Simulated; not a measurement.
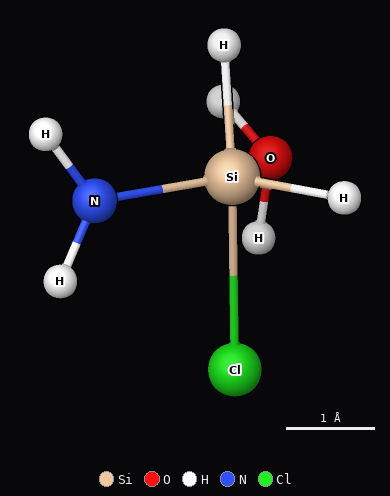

Figure 1. The structure as given in the input (ball-and-stick view, seen at a tilt).

Molecular dynamics of SiNH₆ClO (part 1 of 3)

The run: molecular dynamics of SiNH₆ClO. Method and program: RKS B3LYP-D4/def2-SVP.

It belongs to a series of runs on one base structure; here: dynamics from the highest image of the converged band.

## The program's output
```
Engine: dft, x86_64-unknown-linux-gnu
Functional definition: B3LYP
  parameter a0 = 0.2
  parameter ax = 0.72
  parameter ac = 0.81
  exchange = (1 - a0 - ax)*slater_x + ax*b88_x + a0*exact_x
  correlation = (1 - ac)*vwn_rpa_c + ac*lyp_c
974 factors; integrals over basis functions are off by at most 7.2e-4 eV
mean field evaluation 1: about -24020.0168 eV, gradient 6.6e1 eV
mean field evaluation 2: about -24007.8679 eV, gradient 9.7e1 eV
mean field evaluation 4: about -24028.1510 eV, gradient 4.4e0 eV
mean field evaluation 8: about -24028.1969 eV, gradient 6.3e-2 eV
mean field -24028.19690367 eV, -883.0199493131 hartree, gradient 8.6e-5 eV, S^2 0.000000; 0 other end points of the search recorded, 0 dependent functions left out
the calculation of the forces begins
reference -24028.19715107 eV, -883.0199584047 hartree; 26, 26 occupied and 68, 68 virtual orbitals, 974 factors
md step     0: t =     0.00 fs  T =   300.0 K  F+E_penalty+E_count = -24028.52911291 eV  E_kin = 0.310224 eV  conserved = -24028.21888891 eV  (25 SCF iters)
these checks for a lower state are left out or cut short: starts, cluster_reference, orbital_swaps, neighbouring_geometries, increment
974 factors; integrals over basis functions are off by at most 7.5e-4 eV
mean field evaluation 16: about -24028.1749 eV, gradient 1.3e0 eV
mean field -24028.18837078 eV, -883.0196357352 hartree, gradient 6.9e-6 eV, S^2 0.000000; 0 other end points of the search recorded, 0 dependent functions left out
the calculation of the forces begins
reference -24028.18861882 eV, -883.0196448504 hartree; 26, 26 occupied and 68, 68 virtual orbitals, 974 factors
md step     1: t =     0.50 fs  T =   291.7 K  F+E_penalty+E_count = -24028.52034053 eV  E_kin = 0.301679 eV  conserved = -24028.21866180 eV  (29 SCF iters, 3 dispersion substeps)
[... from here on the SCF iterations and repeated set-up lines of each step are left out, up to the last step ...]
md step     2: t =     1.00 fs  T =   269.2 K  F+E_penalty+E_count = -24028.49655400 eV  E_kin = 0.278336 eV  conserved = -24028.21821821 eV  (28 SCF iters, 3 dispersion substeps)
md step     3: t =     1.50 fs  T =   238.6 K  F+E_penalty+E_count = -24028.46450695 eV  E_kin = 0.246775 eV  conserved = -24028.21773159 eV  (28 SCF iters, 3 dispersion substeps)
md step     4: t =     2.00 fs  T =   207.4 K  F+E_penalty+E_count = -24028.43176701 eV  E_kin = 0.214424 eV  conserved = -24028.21734305 eV  (29 SCF iters, 3 dispersion substeps)
md step     5: t =     2.50 fs  T =   181.1 K  F+E_penalty+E_count = -24028.40445384 eV  E_kin = 0.187317 eV  conserved = -24028.21713655 eV  (28 SCF iters, 3 dispersion substeps)
md step     6: t =     3.00 fs  T =   163.2 K  F+E_penalty+E_count = -24028.38585254 eV  E_kin = 0.168713 eV  conserved = -24028.21713937 eV  (24 SCF iters, 3 dispersion substeps)
md step     7: t =     3.50 fs  T =   153.4 K  F+E_penalty+E_count = -24028.37594397 eV  E_kin = 0.158616 eV  conserved = -24028.21732828 eV  (30 SCF iters, 3 dispersion substeps)
md step     8: t =     4.00 fs  T =   149.1 K  F+E_penalty+E_count = -24028.37180133 eV  E_kin = 0.154174 eV  conserved = -24028.21762738 eV  (29 SCF iters, 3 dispersion substeps)
md step     9: t =     4.50 fs  T =   145.9 K  F+E_penalty+E_count = -24028.36883353 eV  E_kin = 0.150918 eV  conserved = -24028.21791520 eV  (29 SCF iters, 3 dispersion substeps)
md step    10: t =     5.00 fs  T =   139.9 K  F+E_penalty+E_count = -24028.36272948 eV  E_kin = 0.144676 eV  conserved = -24028.21805302 eV  (28 SCF iters, 3 dispersion substeps)
md step    11: t =     5.50 fs  T =   129.2 K  F+E_penalty+E_count = -24028.35159230 eV  E_kin = 0.133641 eV  conserved = -24028.21795100 eV  (29 SCF iters, 3 dispersion substeps)
md step    12: t =     6.00 fs  T =   115.6 K  F+E_penalty+E_count = -24028.33723128 eV  E_kin = 0.119586 eV  conserved = -24028.21764538 eV  (29 SCF iters, 3 dispersion substeps)
md step    13: t =     6.50 fs  T =   103.7 K  F+E_penalty+E_count = -24028.32449831 eV  E_kin = 0.107184 eV  conserved = -24028.21731414 eV  (30 SCF iters, 3 dispersion substeps)
md step    14: t =     7.00 fs  T =    98.0 K  F+E_penalty+E_count = -24028.31853738 eV  E_kin = 0.101362 eV  conserved = -24028.21717585 eV  (29 SCF iters, 3 dispersion substeps)
md step    15: t =     7.50 fs  T =   100.7 K  F+E_penalty+E_count = -24028.32150269 eV  E_kin = 0.104172 eV  conserved = -24028.21733020 eV  (24 SCF iters, 3 dispersion substeps)
md step    16: t =     8.00 fs  T =   109.6 K  F+E_penalty+E_count = -24028.33105200 eV  E_kin = 0.113360 eV  conserved = -24028.21769234 eV  (30 SCF iters, 3 dispersion substeps)
md step    17: t =     8.50 fs  T =   119.5 K  F+E_penalty+E_count = -24028.34161646 eV  E_kin = 0.123553 eV  conserved = -24028.21806305 eV  (27 SCF iters, 3 dispersion substeps)
md step    18: t =     9.00 fs  T =   124.9 K  F+E_penalty+E_count = -24028.34740376 eV  E_kin = 0.129142 eV  conserved = -24028.21826212 eV  (29 SCF iters, 3 dispersion substeps)
md step    19: t =     9.50 fs  T =   122.8 K  F+E_penalty+E_count = -24028.34517955 eV  E_kin = 0.126965 eV  conserved = -24028.21821478 eV  (30 SCF iters, 3 dispersion substeps)
md step    20: t =    10.00 fs  T =   113.7 K  F+E_penalty+E_count = -24028.33549092 eV  E_kin = 0.117531 eV  conserved = -24028.21795970 eV  (30 SCF iters, 3 dispersion substeps)
md step    21: t =    10.50 fs  T =   101.1 K  F+E_penalty+E_count = -24028.32212630 eV  E_kin = 0.104517 eV  conserved = -24028.21760975 eV  (30 SCF iters, 3 dispersion substeps)
md step    22: t =    11.00 fs  T =    90.0 K  F+E_penalty+E_count = -24028.31039476 eV  E_kin = 0.093098 eV  conserved = -24028.21729725 eV  (30 SCF iters, 3 dispersion substeps)
md step    23: t =    11.50 fs  T =    85.0 K  F+E_penalty+E_count = -24028.30507500 eV  E_kin = 0.087948 eV  conserved = -24028.21712683 eV  (29 SCF iters, 3 dispersion substeps)
md step    24: t =    12.00 fs  T =    88.6 K  F+E_penalty+E_count = -24028.30876861 eV  E_kin = 0.091620 eV  conserved = -24028.21714842 eV  (25 SCF iters, 3 dispersion substeps)
md step    25: t =    12.50 fs  T =   100.3 K  F+E_penalty+E_count = -24028.32111463 eV  E_kin = 0.103769 eV  conserved = -24028.21734586 eV  (24 SCF iters, 3 dispersion substeps)
md step    26: t =    13.00 fs  T =   117.4 K  F+E_penalty+E_count = -24028.33905471 eV  E_kin = 0.121415 eV  conserved = -24028.21763937 eV  (29 SCF iters, 3 dispersion substeps)
md step    27: t =    13.50 fs  T =   135.6 K  F+E_penalty+E_count = -24028.35808151 eV  E_kin = 0.140171 eV  conserved = -24028.21791054 eV  (30 SCF iters, 3 dispersion substeps)
md step    28: t =    14.00 fs  T =   150.9 K  F+E_penalty+E_count = -24028.37406917 eV  E_kin = 0.156019 eV  conserved = -24028.21805055 eV  (29 SCF iters, 3 dispersion substeps)
md step    29: t =    14.50 fs  T =   161.4 K  F+E_penalty+E_count = -24028.38490782 eV  E_kin = 0.166882 eV  conserved = -24028.21802595 eV  (30 SCF iters, 3 dispersion substeps)
md step    30: t =    15.00 fs  T =   167.3 K  F+E_penalty+E_count = -24028.39096710 eV  E_kin = 0.173053 eV  conserved = -24028.21791389 eV  (30 SCF iters, 3 dispersion substeps)
md step    31: t =    15.50 fs  T =   170.3 K  F+E_penalty+E_count = -24028.39392210 eV  E_kin = 0.176071 eV  conserved = -24028.21785070 eV  (30 SCF iters, 3 dispersion substeps)
md step    32: t =    16.00 fs  T =   171.0 K  F+E_penalty+E_count = -24028.39476788 eV  E_kin = 0.176866 eV  conserved = -24028.21790182 eV  (28 SCF iters, 3 dispersion substeps)
md step    33: t =    16.50 fs  T =   169.1 K  F+E_penalty+E_count = -24028.39287571 eV  E_kin = 0.174889 eV  conserved = -24028.21798707 eV  (29 SCF iters, 3 dispersion substeps)
md step    34: t =    17.00 fs  T =   163.6 K  F+E_penalty+E_count = -24028.38714677 eV  E_kin = 0.169190 eV  conserved = -24028.21795653 eV  (28 SCF iters, 3 dispersion substeps)
md step    35: t =    17.50 fs  T =   155.1 K  F+E_penalty+E_count = -24028.37813251 eV  E_kin = 0.160376 eV  conserved = -24028.21775644 eV  (29 SCF iters, 3 dispersion substeps)
md step    36: t =    18.00 fs  T =   146.3 K  F+E_penalty+E_count = -24028.36881174 eV  E_kin = 0.151321 eV  conserved = -24028.21749118 eV  (27 SCF iters, 3 dispersion substeps)
md step    37: t =    18.50 fs  T =   141.0 K  F+E_penalty+E_count = -24028.36310407 eV  E_kin = 0.145778 eV  conserved = -24028.21732606 eV  (28 SCF iters, 3 dispersion substeps)
md step    38: t =    19.00 fs  T =   141.3 K  F+E_penalty+E_count = -24028.36348509 eV  E_kin = 0.146144 eV  conserved = -24028.21734063 eV  (29 SCF iters, 3 dispersion substeps)
md step    39: t =    19.50 fs  T =   147.3 K  F+E_penalty+E_count = -24028.36976642 eV  E_kin = 0.152277 eV  conserved = -24028.21748920 eV  (30 SCF iters, 3 dispersion substeps)
md step    40: t =    20.00 fs  T =   156.7 K  F+E_penalty+E_count = -24028.37968753 eV  E_kin = 0.162015 eV  conserved = -24028.21767301 eV  (30 SCF iters, 3 dispersion substeps)
md step    41: t =    20.50 fs  T =   166.8 K  F+E_penalty+E_count = -24028.39034868 eV  E_kin = 0.172523 eV  conserved = -24028.21782560 eV  (30 SCF iters, 3 dispersion substeps)
md step    42: t =    21.00 fs  T =   175.4 K  F+E_penalty+E_count = -24028.39926686 eV  E_kin = 0.181336 eV  conserved = -24028.21793059 eV  (28 SCF iters, 3 dispersion substeps)
md step    43: t =    21.50 fs  T =   180.6 K  F+E_penalty+E_count = -24028.40471677 eV  E_kin = 0.186725 eV  conserved = -24028.21799213 eV  (28 SCF iters, 3 dispersion substeps)
md step    44: t =    22.00 fs  T =   181.6 K  F+E_penalty+E_count = -24028.40576107 eV  E_kin = 0.187762 eV  conserved = -24028.21799906 eV  (28 SCF iters, 3 dispersion substeps)
md step    45: t =    22.50 fs  T =   178.4 K  F+E_penalty+E_count = -24028.40243456 eV  E_kin = 0.184507 eV  conserved = -24028.21792739 eV  (29 SCF iters, 3 dispersion substeps)
md step    46: t =    23.00 fs  T =   172.4 K  F+E_penalty+E_count = -24028.39604949 eV  E_kin = 0.178272 eV  conserved = -24028.21777794 eV  (30 SCF iters, 3 dispersion substeps)
md step    47: t =    23.50 fs  T =   165.8 K  F+E_penalty+E_count = -24028.38908823 eV  E_kin = 0.171474 eV  conserved = -24028.21761380 eV  (29 SCF iters, 3 dispersion substeps)
md step    48: t =    24.00 fs  T =   161.1 K  F+E_penalty+E_count = -24028.38415767 eV  E_kin = 0.166605 eV  conserved = -24028.21755245 eV  (29 SCF iters, 3 dispersion substeps)
md step    49: t =    24.50 fs  T =   159.1 K  F+E_penalty+E_count = -24028.38222264 eV  E_kin = 0.164543 eV  conserved = -24028.21767996 eV  (29 SCF iters, 3 dispersion substeps)
md step    50: t =    25.00 fs  T =   158.1 K  F+E_penalty+E_count = -24028.38139295 eV  E_kin = 0.163442 eV  conserved = -24028.21795092 eV  (29 SCF iters, 3 dispersion substeps)
md step    51: t =    25.50 fs  T =   154.3 K  F+E_penalty+E_count = -24028.37769779 eV  E_kin = 0.159521 eV  conserved = -24028.21817691 eV  (28 SCF iters, 3 dispersion substeps)
md step    52: t =    26.00 fs  T =   144.9 K  F+E_penalty+E_count = -24028.36795333 eV  E_kin = 0.149812 eV  conserved = -24028.21814178 eV  (29 SCF iters, 3 dispersion substeps)
md step    53: t =    26.50 fs  T =   130.7 K  F+E_penalty+E_count = -24028.35295610 eV  E_kin = 0.135181 eV  conserved = -24028.21777558 eV  (26 SCF iters, 3 dispersion substeps)
md step    54: t =    27.00 fs  T =   117.2 K  F+E_penalty+E_count = -24028.33843214 eV  E_kin = 0.121180 eV  conserved = -24028.21725180 eV  (26 SCF iters, 3 dispersion substeps)
md step    55: t =    27.50 fs  T =   111.7 K  F+E_penalty+E_count = -24028.33236171 eV  E_kin = 0.115460 eV  conserved = -24028.21690147 eV  (26 SCF iters, 3 dispersion substeps)
md step    56: t =    28.00 fs  T =   119.0 K  F+E_penalty+E_count = -24028.34003448 eV  E_kin = 0.123068 eV  conserved = -24028.21696683 eV  (24 SCF iters, 3 dispersion substeps)
md step    57: t =    28.50 fs  T =   138.3 K  F+E_penalty+E_count = -24028.36044206 eV  E_kin = 0.143033 eV  conserved = -24028.21740904 eV  (27 SCF iters, 3 dispersion substeps)
md step    58: t =    29.00 fs  T =   163.2 K  F+E_penalty+E_count = -24028.38677802 eV  E_kin = 0.168811 eV  conserved = -24028.21796690 eV  (27 SCF iters, 3 dispersion substeps)
md step    59: t =    29.50 fs  T =   185.6 K  F+E_penalty+E_count = -24028.41027229 eV  E_kin = 0.191893 eV  conserved = -24028.21837947 eV  (26 SCF iters, 3 dispersion substeps)
md step    60: t =    30.00 fs  T =   198.9 K  F+E_penalty+E_count = -24028.42419950 eV  E_kin = 0.205668 eV  conserved = -24028.21853130 eV  (26 SCF iters, 3 dispersion substeps)
md step    61: t =    30.50 fs  T =   200.6 K  F+E_penalty+E_count = -24028.42584309 eV  E_kin = 0.207406 eV  conserved = -24028.21843735 eV  (26 SCF iters, 3 dispersion substeps)
md step    62: t =    31.00 fs  T =   191.8 K  F+E_penalty+E_count = -24028.41645451 eV  E_kin = 0.198289 eV  conserved = -24028.21816551 eV  (25 SCF iters, 3 dispersion substeps)
md step    63: t =    31.50 fs  T =   176.4 K  F+E_penalty+E_count = -24028.40025401 eV  E_kin = 0.182459 eV  conserved = -24028.21779528 eV  (26 SCF iters, 3 dispersion substeps)
md step    64: t =    32.00 fs  T =   160.2 K  F+E_penalty+E_count = -24028.38308696 eV  E_kin = 0.165656 eV  conserved = -24028.21743062 eV  (27 SCF iters, 3 dispersion substeps)
md step    65: t =    32.50 fs  T =   148.4 K  F+E_penalty+E_count = -24028.37067555 eV  E_kin = 0.153470 eV  conserved = -24028.21720589 eV  (27 SCF iters, 3 dispersion substeps)
md step    66: t =    33.00 fs  T =   144.3 K  F+E_penalty+E_count = -24028.36648670 eV  E_kin = 0.149248 eV  conserved = -24028.21723871 eV  (24 SCF iters, 3 dispersion substeps)
md step    67: t =    33.50 fs  T =   147.4 K  F+E_penalty+E_count = -24028.36997318 eV  E_kin = 0.152430 eV  conserved = -24028.21754346 eV  (27 SCF iters, 3 dispersion substeps)
md step    68: t =    34.00 fs  T =   153.2 K  F+E_penalty+E_count = -24028.37644254 eV  E_kin = 0.158458 eV  conserved = -24028.21798492 eV  (26 SCF iters, 3 dispersion substeps)
md step    69: t =    34.50 fs  T =   155.6 K  F+E_penalty+E_count = -24028.37921173 eV  E_kin = 0.160890 eV  conserved = -24028.21832178 eV  (26 SCF iters, 3 dispersion substeps)
md step    70: t =    35.00 fs  T =   149.9 K  F+E_penalty+E_count = -24028.37331745 eV  E_kin = 0.154985 eV  conserved = -24028.21833265 eV  (25 SCF iters, 3 dispersion substeps)
md step    71: t =    35.50 fs  T =   136.2 K  F+E_penalty+E_count = -24028.35884626 eV  E_kin = 0.140887 eV  conserved = -24028.21795948 eV  (25 SCF iters, 3 dispersion substeps)
md step    72: t =    36.00 fs  T =   120.2 K  F+E_penalty+E_count = -24028.34169267 eV  E_kin = 0.124301 eV  conserved = -24028.21739212 eV  (26 SCF iters, 3 dispersion substeps)
md step    73: t =    36.50 fs  T =   109.8 K  F+E_penalty+E_count = -24028.33057738 eV  E_kin = 0.113587 eV  conserved = -24028.21699023 eV  (26 SCF iters, 3 dispersion substeps)
md step    74: t =    37.00 fs  T =   110.8 K  F+E_penalty+E_count = -24028.33162920 eV  E_kin = 0.114598 eV  conserved = -24028.21703075 eV  (24 SCF iters, 3 dispersion substeps)
md step    75: t =    37.50 fs  T =   122.6 K  F+E_penalty+E_count = -24028.34427100 eV  E_kin = 0.126787 eV  conserved = -24028.21748369 eV  (26 SCF iters, 3 dispersion substeps)
md step    76: t =    38.00 fs  T =   138.8 K  F+E_penalty+E_count = -24028.36160793 eV  E_kin = 0.143549 eV  conserved = -24028.21805858 eV  (26 SCF iters, 3 dispersion substeps)
md step    77: t =    38.50 fs  T =   151.1 K  F+E_penalty+E_count = -24028.37472134 eV  E_kin = 0.156275 eV  conserved = -24028.21844670 eV  (26 SCF iters, 3 dispersion substeps)
md step    78: t =    39.00 fs  T =   153.7 K  F+E_penalty+E_count = -24028.37739237 eV  E_kin = 0.158892 eV  conserved = -24028.21850072 eV  (26 SCF iters, 3 dispersion substeps)
md step    79: t =    39.50 fs  T =   145.4 K  F+E_penalty+E_count = -24028.36854235 eV  E_kin = 0.150304 eV  conserved = -24028.21823879 eV  (26 SCF iters, 3 dispersion substeps)
md step    80: t =    40.00 fs  T =   129.9 K  F+E_penalty+E_count = -24028.35211278 eV  E_kin = 0.134338 eV  conserved = -24028.21777502 eV  (26 SCF iters, 3 dispersion substeps)
md step    81: t =    40.50 fs  T =   114.2 K  F+E_penalty+E_count = -24028.33531738 eV  E_kin = 0.118047 eV  conserved = -24028.21727030 eV  (26 SCF iters, 3 dispersion substeps)
md step    82: t =    41.00 fs  T =   105.5 K  F+E_penalty+E_count = -24028.32604813 eV  E_kin = 0.109142 eV  conserved = -24028.21690606 eV  (24 SCF iters, 3 dispersion substeps)
md step    83: t =    41.50 fs  T =   109.4 K  F+E_penalty+E_count = -24028.32998838 eV  E_kin = 0.113157 eV  conserved = -24028.21683106 eV  (22 SCF iters, 3 dispersion substeps)
md step    84: t =    42.00 fs  T =   126.9 K  F+E_penalty+E_count = -24028.34829683 eV  E_kin = 0.131206 eV  conserved = -24028.21709111 eV  (24 SCF iters, 3 dispersion substeps)
md step    85: t =    42.50 fs  T =   154.1 K  F+E_penalty+E_count = -24028.37691714 eV  E_kin = 0.159320 eV  conserved = -24028.21759736 eV  (26 SCF iters, 3 dispersion substeps)
md step    86: t =    43.00 fs  T =   183.6 K  F+E_penalty+E_count = -24028.40798247 eV  E_kin = 0.189821 eV  conserved = -24028.21816119 eV  (26 SCF iters, 3 dispersion substeps)
md step    87: t =    43.50 fs  T =   207.1 K  F+E_penalty+E_count = -24028.43275879 eV  E_kin = 0.214186 eV  conserved = -24028.21857288 eV  (26 SCF iters, 3 dispersion substeps)
md step    88: t =    44.00 fs  T =   218.8 K  F+E_penalty+E_count = -24028.44493716 eV  E_kin = 0.226265 eV  conserved = -24028.21867253 eV  (26 SCF iters, 3 dispersion substeps)
md step    89: t =    44.50 fs  T =   217.3 K  F+E_penalty+E_count = -24028.44311032 eV  E_kin = 0.224698 eV  conserved = -24028.21841200 eV  (26 SCF iters, 3 dispersion substeps)
md step    90: t =    45.00 fs  T =   206.5 K  F+E_penalty+E_count = -24028.43142301 eV  E_kin = 0.213514 eV  conserved = -24028.21790857 eV  (26 SCF iters, 3 dispersion substeps)
md step    91: t =    45.50 fs  T =   193.6 K  F+E_penalty+E_count = -24028.41764293 eV  E_kin = 0.200209 eV  conserved = -24028.21743430 eV  (25 SCF iters, 3 dispersion substeps)
md step    92: t =    46.00 fs  T =   185.4 K  F+E_penalty+E_count = -24028.40898493 eV  E_kin = 0.191715 eV  conserved = -24028.21726985 eV  (30 SCF iters, 3 dispersion substeps)
md step    93: t =    46.50 fs  T =   184.2 K  F+E_penalty+E_count = -24028.40792943 eV  E_kin = 0.190434 eV  conserved = -24028.21749571 eV  (29 SCF iters, 3 dispersion substeps)
```

Run time: the B3LYP-D4/def2-SVP dynamics run behind this (10 atoms in its input) took 4.1 min (wall time) on 2 threads of Intel Xeon 6975P-C (Granite Rapids), with a peak memory of 0.21 GiB. Launch command: `dft run input.yaml --threads 2 --pin off --max-ram 3072MiB --backend cpu --events-out ev --progress --plain --runs-dir out`. The host was shared with other jobs. The program was a development build.
